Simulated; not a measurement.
# RhPb3: a trial structure relaxed

Aim: relax RhPb3 from this start, A15 type (Pm-3n, No. 223), and see where it ends.

Method: DFT PBE, scalar-relativistic, plane waves, PAW.

1 further run of the same task is left out (it didn't finish).

### 1 The system as given

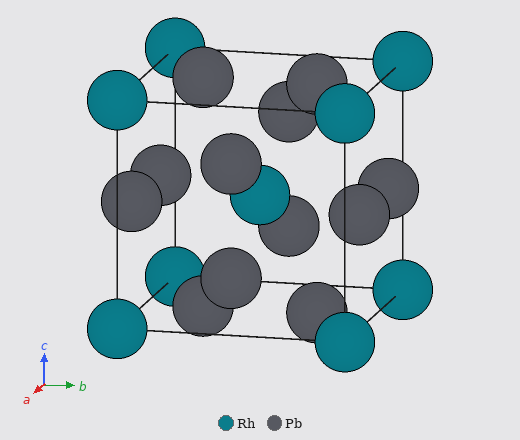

Start, viewed slightly off an axis; rhodium blue, lead dark grey. Atoms on the faces are drawn again on the opposite ones.

Structure file:

```cif
data_structure
_symmetry_space_group_name_H-M 'P 1'
_symmetry_Int_Tables_number 1
_cell_length_a 6.0223
_cell_length_b 6.0223
_cell_length_c 6.0223
_cell_angle_alpha 90.000
_cell_angle_beta 90.000
_cell_angle_gamma 90.000
_cell_volume 218.42
loop_
_atom_site_label
_atom_site_type_symbol
_atom_site_fract_x
_atom_site_fract_y
_atom_site_fract_z
_atom_site_occupancy
Rh1 Rh 0.00000 0.00000 0.00000 1
Rh2 Rh 0.50000 0.50000 0.50000 1
Pb1 Pb 0.00000 0.50000 0.25000 1
Pb2 Pb 0.00000 0.50000 0.75000 1
Pb3 Pb 0.25000 0.00000 0.50000 1
Pb4 Pb 0.75000 0.00000 0.50000 1
Pb5 Pb 0.50000 0.75000 0.00000 1
Pb6 Pb 0.50000 0.25000 0.00000 1
```

This is candidate A: A15 type (Pm-3n, No. 223).

### 2 Quick check of gap, pressure and forces (candidate A)

Input file input.yaml:

```yaml
crystal:
  lattice:
    - [6.0223456221, 0.0, 0.0]
    - [0.0, 6.0223456221, 0.0]
    - [0.0, 0.0, 6.0223456221]
  atoms:
    - { symbol: Rh, position: [0.0, 0.0, 0.0] }
    - { symbol: Rh, position: [0.5, 0.5, 0.5] }
    - { symbol: Pb, position: [0.0, 0.5, 0.25] }
    - { symbol: Pb, position: [0.0, 0.5, 0.75] }
    - { symbol: Pb, position: [0.25, 0.0, 0.5] }
    - { symbol: Pb, position: [0.75, 0.0, 0.5] }
    - { symbol: Pb, position: [0.5, 0.75, 0.0] }
    - { symbol: Pb, position: [0.5, 0.25, 0.0] }
basis:
  ecutwfc: 420
kpoints:
  mp_grid: { grid: [4, 4, 4] }
hamiltonian:
  xc: pbe
scf:
  occupations: { method: gaussian, width: 0.1 }
  lower_state_search: "off"
output:
  forces: true
  stress: true
  eigenvalues: true
```

Started as:

```console
$ dft run input.yaml --threads 1 --pin off --max-ram 2560MiB --backend cpu --events-out ev --progress --plain --runs-dir out
```

The log of the run, shortened:

```text
[...]
SCF converged after 6 iterations
Free energy (F): -84241.969595 eV
[...]
E sigma→0 (E₀):  -84241.944712 eV
Entropy (-TS):   -0.049765 eV (-6.221 meV/atom)
Fermi energy:    11.517178 eV
[...]
--- Forces (eV/Å), atoms counted from 1 ---
  atom   1  Rh     0.00000000     0.00000000     0.00000000
  atom   2  Rh     0.00000000     0.00000000     0.00000000
  atom   3  Pb    -0.00000000     0.00000000    -0.00000000
  atom   4  Pb    -0.00000000     0.00000000    -0.00000000
  atom   5  Pb     0.00000000     0.00000000     0.00000000
  atom   6  Pb     0.00000000    -0.00000000     0.00000000
  atom   7  Pb    -0.00000000     0.00000000     0.00000000
  atom   8  Pb     0.00000000     0.00000000     0.00000000
[...]
--- Stress (GPa, compression-positive) ---
       -3.567372      -0.000000       0.000000
        0.000000      -3.567372       0.000000
        0.000000       0.000000      -3.567372
  P = ⅓ Tr σ = -3.5674 GPa (-35.674 kbar)
--- Band table (eV; the first three rows and the last of 10) ---
[...]
```

Run time: 12 s. Hardware: 1 thread of Intel Xeon Platinum 8375C at 2.90GHz (Ice Lake), shared host; peak memory 0.56 GiB.

Read-out: pressure -3.6 GPa, largest force 0.00 eV/Å, gap on this mesh none (metal). By this gap the next run takes a mesh of 6×6×6.

[end of part 1 of 3]
